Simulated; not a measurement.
**CH4OZn (charge +1): single-point calculation**

CH4OZn, charge +1, multiplicity 2, computed with PBE0/cc-pVDZ, UKS.

The geometry is that of the parent species in another charge or spin state. The geometry comes from this level: PBE0-D4/def2-TZVP.

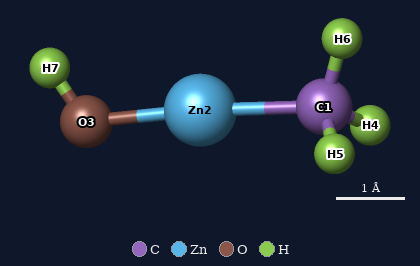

Figure 1. The input geometry (ball-and-stick view, seen at a tilt; atoms are numbered from 1 in the order of the input). Sticks mark near contacts. Bond lengths as drawn: C–H 1.09 Å, C–Zn 1.92 Å, H–O 0.96 Å and O–Zn 1.78 Å.

Input file
```yaml
crystal:
  periodic: [false, false, false]
  atoms:
    - {symbol: C, position_ang: [-0.984000, 0.656300, -0.330100]}
    - {symbol: Zn, position_ang: [0.573500, -0.400800, 0.047300]}
    - {symbol: O, position_ang: [2.028700, -1.399800, 0.276400]}
    - {symbol: H, position_ang: [-1.755800, 0.047700, -0.805700]}
    - {symbol: H, position_ang: [-0.734800, 1.481900, -0.999900]}
    - {symbol: H, position_ang: [-1.397000, 1.075000, 0.590000]}
    - {symbol: H, position_ang: [2.330400, -1.528500, 1.176300]}
basis:
  gaussian: {orbitals: cc-pVDZ}
accuracy: high
total_charge: 1
hamiltonian: {xc: {name: PBE0}}
output: {orbitals: {seedname: orbitals}}
magnetization: {spin_polarized: true, initial_magnetization: 1}
```

Machine: 1 thread of Arm Neoverse V2, 24 GiB of memory available, shared host.

Run as:
```bash
dft run run.yaml --threads 1 --pin off --max-ram 3480MiB --events-out events.jsonl --progress --plain --runs-dir runs
```

Output
```
Functional definition: PBE0
  name "PBE0"
  parameter a = 0.25
  parameter kappa = 0.804
  parameter beta = 0.06672455060314922
  exchange = (1 - a)*pbe_x(kappa = kappa, mu = beta*pi^2/3) + a*exact_x
  correlation = pbe_c(beta = beta)
2067 factors; integrals over basis functions are off by at most 1.0e-8 eV
mean field evaluation 1: about -51525.3660 eV, gradient 8.4e1 eV
mean field evaluation 2: about -51399.8560 eV, gradient 1.8e2 eV
mean field evaluation 4: about -51541.2075 eV, gradient 4.5e1 eV
mean field evaluation 8: about -51549.8371 eV, gradient 4.5e-1 eV
mean field evaluation 16: about -51550.0204 eV, gradient 1.3e-2 eV
mean field evaluation 32: about -51550.2328 eV, gradient 5.7e-8 eV
mean field evaluation 64: about -51550.1809 eV, gradient 6.5e-1 eV
mean field -51550.23292616 eV, -1894.4361180336 hartree, gradient 2.4e-8 eV, S^2 0.768218; 4 other end points of the search recorded, 0 dependent functions left out
reference -51550.23292991 eV, -1894.4361181712 hartree; 24, 23 occupied and 67, 68 virtual orbitals, 2067 factors
Total energy: -51550.23292991 eV, -1894.4361181712 hartree
```

Key numbers

| quantity | value |
| --- | --- |
| outcome | converged |
| total energy | −1894.436118 hartree |
| basis functions | 91 |
| ⟨S²⟩ | 0.768 |
| SCF solution under orbital rotations | stable |
| HOMO (either spin) | −14.28 eV |
| LUMO (either spin) | −12.51 eV |
| wall time | 56 s |
| peak memory | 0.47 GiB |
